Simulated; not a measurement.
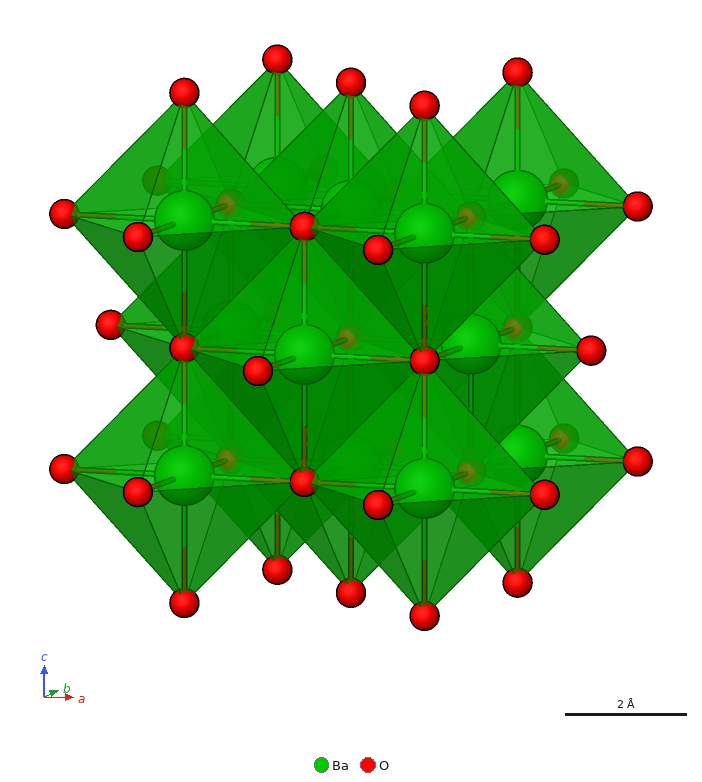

The input geometry (polyhedral view of the cell 4 times as large as that of the calculation, set on its symmetry axes, seen slightly off an axis; polyhedra are completed across the faces of the cell).

## Field-gradient calculation, with input and output: BaO

BaO (Fm-3m, 2 atoms in the cell), computed with DFT, PBE, all-electron PAW with datasets made for the crystal, scalar-relativistic, no spin polarisation.

It belongs to a series of runs on one base structure; here: volume scaled by 0.45, crystal datasets.

Input file:
```yaml
crystal:
  lattice:
    - [0.0, 2.1383034871, 2.1383034871]
    - [2.1383034871, 0.0, 2.1383034871]
    - [2.1383034871, 2.1383034871, 0.0]
  atoms:
    - { symbol: Ba, position: [0.0, 0.0, 0.0] }
    - { symbol: O, position: [0.5, 0.5, 0.5] }
kpoints:
  mp_grid: { grid: [9, 9, 9] }
scf:
  occupations: { method: fermi_dirac, width: 0.03 }
hamiltonian:
  xc: pbe
  pseudopotentials: { kind: all_electron, datasets: crystal }
output:
  forces: true
  stress: true
  eigenvalues: true
  efg: { contact_densities: true }
```

Machine: 1 thread of Intel Xeon (Sapphire Rapids), 16 GiB of memory available, shared host.

Run as:
```bash
dft run input.yaml --threads 1 --pin off --max-ram 2048MiB --backend cpu --events-out ev --progress --plain --runs-dir out
```

The program's output:
```
hamiltonian.pseudopotentials.datasets: crystal makes datasets for this crystal and solves the spheres of its atoms anew in each pass: cutoff 800.0 eV, the density's 3200.0 eV; recipe f346ea9434f8.33, for an error of 0.50 meV an atom under PBE, 1.0 meV for the cell; an energy difference from a run of another recipe may be off by several times the error for the cell, under r2SCAN by more, where some 0.1 meV an atom stays at smaller errors; O in spheres of 0.915 Å, 6 of its electrons in bands; Ba in spheres of 1.217 Å, 10 of its electrons in bands, 10 on its site; only band paths and densities of states list, in semicore columns, the levels of the semicore shells that are solved separately: 4d of Ba
Ba: output.efg is read without spin–orbit coupling, which moves field gradients at and beside such atoms by some per cent and up to a factor of two; PAW files take it under magnetization.noncollinear and magnetization.spin_orbit
Engine: dft, x86_64-unknown-linux-gnu
Pseudopotentials: kind: all_electron
Pseudopotential: Ba, paw, valence charge 20, recommended cutoff 800 eV (normal), crystal/all_electron/pbe/scalar/gaussian/Ba, Koelling and Harmon's equation, gaussian nucleus
Pseudopotential: O, paw, valence charge 6, recommended cutoff 800 eV (normal), crystal/all_electron/pbe/scalar/gaussian/O, Koelling and Harmon's equation, gaussian nucleus
Functional definition: PBE
  parameter kappa = 0.804
  parameter beta = 0.06672455060314922
  exchange = pbe_x(kappa = kappa, mu = beta*pi^2/3)
  correlation = pbe_c(beta = beta)
Crystal: 2 atoms, lattice volume = 19.554 Å³
Basis set: ecut = 800 eV, 965 PW (Γ), exchange–correlation on 60×60×60 points (8 copies of the dense FFT grid, shifted against one another)
Bands: 12, of which v1, the nominal top of the filled ones, is band 8 counted from 1 (7 counted from 0)
Symmetry: 48 space group operations
Space group: Fm-3m (ITA 225), of the structure as read, at distance tolerance 2.7e-5 Å
k-points: 35 of 729
Non-local potential: Ba, projectors of the file, l = 0: 2, l = 1: 2, l = 3: 2
Non-local potential: O, projectors of the file, l = 0: 1, l = 1: 2
PAW form: soft (Blöchl's): semilocal exchange-correlation on the pseudo side does not see the compensation charge
PAW one-centre angular grid: Ba, 194 points (default); XC on its mesh's 1809 points in the sphere
PAW one-centre angular grid: O, 110 points (default); XC on its mesh's 1915 points in the sphere
Initial density: superposition of atomic densities (neutral atoms: chi_scale 0, normalization atom)
Initial wavefunctions: pseudopotential atomic-orbital guess
Functional: x = pbe(κ = 0.804, μ = 0.2195149727645171), c = pbe(β = 0.06672455060314922)
iter 1 solved again at ethr=8.17e-2 eV; its pass at ethr=1.00e-1 eV (dr2=1.31e1 eV) is discarded
SCF iter   1: F=—  HF=-223416.027854 eV  |F-HF|=—  |Δ(HF+E_count)|=         —  Δρ=2.70e-1  dr2=1.24e1  ethr=8.17e-2  ⟨swp⟩=2.3  Hψ=2674  notcnv=0
preconditioner: auto → none  [insulator: Δε(μ)=0.675 eV  Ē_g=20.207 eV  σ=0.030 eV  W_gap=0.66  n_scr=8 (ndim 8)  ℏωp=33.6 eV  f_vac=0.000  D(μ)=0.37/eV (n_scr^D=0)  ε∞_Penn≈3.8]
SCF iter   2: F=—  HF=-223414.122587 eV  |F-HF|=—  |Δ(HF+E_count)|=    1.91e0  Δρ=2.24e-1  dr2=7.24e0  ethr=7.77e-2  ⟨swp⟩=4.0  Hψ=1156  notcnv=0  defer=1
iter 3 solved again at ethr=9.20e-4 eV; its pass at ethr=4.52e-2 eV (dr2=1.47e-1 eV) is discarded
SCF iter   3: F=—  HF=-223412.545095 eV  |F-HF|=—  |Δ(HF+E_count)|=    1.58e0  Δρ=3.08e-2  dr2=1.90e-1  ethr=9.20e-4  ⟨swp⟩=4.3  Hψ=2120  notcnv=0  defer=4
eigensolver tolerance schedule calibrated: the retry pair's looser diagonalisation under-reported the residual by θ = 0.22 (0.13/decade); ethr = c·dr2/N_el runs at the constant in force after the calibration composes with the one it found (an armed cap, an earlier calibration), c = 5.7e-2
SCF iter   4: F=—  HF=-223412.556602 eV  |F-HF|=—  |Δ(HF+E_count)|=   1.15e-2  Δρ=2.59e-2  dr2=1.30e-1  ethr=6.75e-4  ⟨swp⟩=4.3  Hψ=1390  notcnv=0  defer=1
SCF iter   5: F=—  HF=-223412.528532 eV  |F-HF|=—  |Δ(HF+E_count)|=   2.81e-2  Δρ=1.10e-2  dr2=2.41e-2  ethr=4.62e-4  ⟨swp⟩=2.7  Hψ=1171  notcnv=0  defer=1
SCF iter   6: F=—  HF=-223412.523267 eV  |F-HF|=—  |Δ(HF+E_count)|=   5.27e-3  Δρ=2.51e-3  dr2=1.44e-3  ethr=8.57e-5  ⟨swp⟩=3.3  Hψ=1004  notcnv=0  defer=4
SCF iter   7: F=—  HF=-223412.523315 eV  |F-HF|=—  |Δ(HF+E_count)|=   4.82e-5  Δρ=3.99e-4  dr2=3.12e-5  ethr=5.11e-6  ⟨swp⟩=3.4  Hψ=1225  notcnv=0  defer=4
SCF iter   8: F=—  HF=-223412.523313 eV  |F-HF|=—  |Δ(HF+E_count)|=   1.71e-6  Δρ=2.07e-4  dr2=8.72e-6  ethr=1.11e-7  ⟨swp⟩=3.9  Hψ=967  notcnv=0  defer=2
SCF iter   9: F=—  HF=-223412.523311 eV  |F-HF|=—  |Δ(HF+E_count)|=   1.76e-6  Δρ=5.89e-5  dr2=6.95e-7  ethr=3.10e-8  ⟨swp⟩=3.0  Hψ=810  notcnv=0  defer=1
SCF iter  10: F=-223412.523311 eV  HF=-223412.523311 eV  |F-HF|=1.37e-8  |Δ(HF+E_count)|=   1.08e-7  Δρ=9.90e-6  dr2=1.92e-8  ethr=2.47e-9  ⟨swp⟩=4.0  Hψ=1019  notcnv=0  defer=1
SCF 1 converged in 10 iterations: F = -223412.523311 eV  dr2 = 1.92e-8
  Residual-converged pass: ⟨swp⟩=4.9  Hψ=1349  notcnv=0  max |occ|·‖R‖ = 5.2e-6 eV (tolerance 5.3e-6 eV)  dr2=1.74e-8  dr2_onsite=5.07e-9  max |Δocc| = 1.3e-10
  greatest PAW one-centre occupation: 0.909 electrons in one spin orbital (limit 2), on the Ba atom at site 0 (counted from 0), in its partial waves of l = 0
```

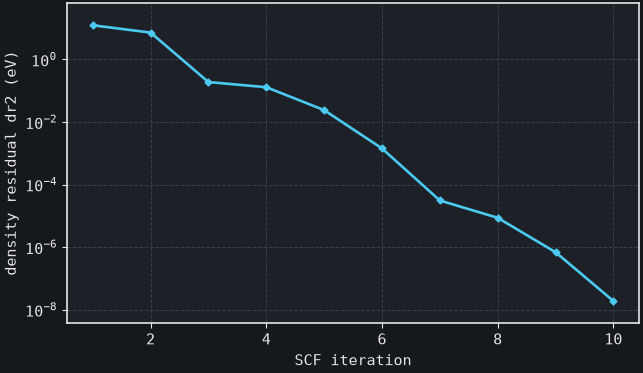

Convergence of the self-consistent field: density residual dr2 against the SCF iteration. The residual falls at every step.

```
SCF converged after 10 iterations
Free energy (F): -223412.523311 eV
Harris-Foulkes:  -223412.523311 eV  (|F-HF|=1.37e-8)
Internal energy: -223412.520022 eV  (E = F + TS)
E sigma→0 (E₀):  -223412.521667 eV
Entropy (-TS):   -0.003290 eV (-1.645 meV/atom)
Past the cutoff: the bands carry plane waves up to 1.75 times it, of which those up to 1.5 times it add -0.000067 eV an atom, each by itself; the spheres take 0.000070 eV an atom off the energy for waves past 1.75 times it
By the cutoff:   a pressure is off by up to 0.006 GPa (1.2 times the spheres' own share and the shells' term, over an atom's volume, and 0.004 GPa: a bound that held against runs at twice the plane waves)
Past the cutoffs: a stress includes 0.0062 GPa for waves and charges beyond them, in addition to the slope of what the spheres take
In the spheres:  the bands' charges fall short by 1.0e-6 e at most (sound up to 1e-3), those of shells solved beside the bands by 1.1e-8 e (sound up to 5e-4)
Fermi energy:    30.075731 eV
--- Per-component energies (eV) ---
  E_band       = 291.861148
  E_kinetic    = 378.015835
  E_local      = -1061.039875  (includes V_loc(G=0)·N_el)
  E_nonlocal   = -74.348491
  E_hartree    = 779.907713
  E_xc         = -210.031162
  E_vxc        = -249.778945  (∫ρ·V_xc dr)
  E_paw        = -227426.696506  (= ΣΔE_a)
  E_vpaw       = -8268.171745  (= ΣTr[D̂ρ^β])
  E_ewald      = -3805.693823
  E_smearing   = -0.003290  (= −TS)
  E_closure    = 8007.366287  (closes the sum)
  Σ components = -223412.523311   (vs F -223412.523311, Δ=0.00e0)
  The terms above E_closure are by the made datasets' own strengths, without shells solved beside the bands.
--- Forces (eV/Å), atoms counted from 1 ---
  atom   1  Ba    -0.00000000     0.00000000    -0.00000000
  atom   2  O      0.00000000    -0.00000000     0.00000000
  max |Σ_I F_I| component: 1.47e-29 eV/Å
--- Stress (GPa, compression-positive) ---
      267.691902      -0.000000      -0.000000
       -0.000000     267.691902      -0.000000
       -0.000000      -0.000000     267.691902
  P = ⅓ Tr σ = 267.6919 GPa (2676.919 kbar)
  It holds what live shells' own plane waves past their cutoff add
--- PAW observables at the nuclei: V_zz in 10²¹ V/m², potentials from the cell's mean, atoms counted from 1 ---
  atom   1  Ba V_zz =    +0.000000   η = 0.0000   by run symmetry: forbidden
            electrostatic potential = -9645.799764 V   contact ρ = 2065165.149438 e/Å³
  atom   2  O  V_zz =    -0.000000   η = 0.0000   by run symmetry: forbidden
            electrostatic potential = -645.293112 V   contact ρ = 2161.130973 e/Å³
--- Band table (eV; the first three rows and the last of 35) ---
  k-point 0: bands = ["-0.5767", "14.2494", "19.7920", "19.7920", "19.7920", "27.4013", "27.4013", "27.4013", "33.3151", "33.3151"]
  k-point 1: bands = ["-0.3189", "13.3592", "19.8131", "19.8131", "20.0330", "26.7695", "26.7695", "26.9491", "32.4116", "33.7344"]
  k-point 2: bands = ["0.4396", "11.3113", "19.9080", "19.9080", "20.2851", "25.3983", "25.3983", "26.1225", "32.3235", "34.8751"]
  k-point 34: bands = ["4.3030", "8.1173", "13.9539", "14.2228", "20.9133", "24.4019", "29.9580", "30.0548", "32.7740", "34.7883"]
```

Key numbers:

| quantity | value |
| --- | --- |
| outcome | converged |
| space group (tolerance 0.01 Å) | Fm-3m (225) |
| electrons in bands (core shells apart) | 16 |
| free energy | −223412.5233 eV |
| Fermi energy | 30.076 eV |
| pressure | 267.69 GPa |
| field gradient V_zz (10²¹ V/m²) | zero at all sites |
| largest force (length of the vector) | under 0.001 eV/Å |
| wall time | 7.8 s |
| peak memory | 0.63 GiB |

The program warns: the field gradients leave out spin–orbit coupling. The cell is under a pressure of 268 GPa at this level, so it is not at its equilibrium volume.
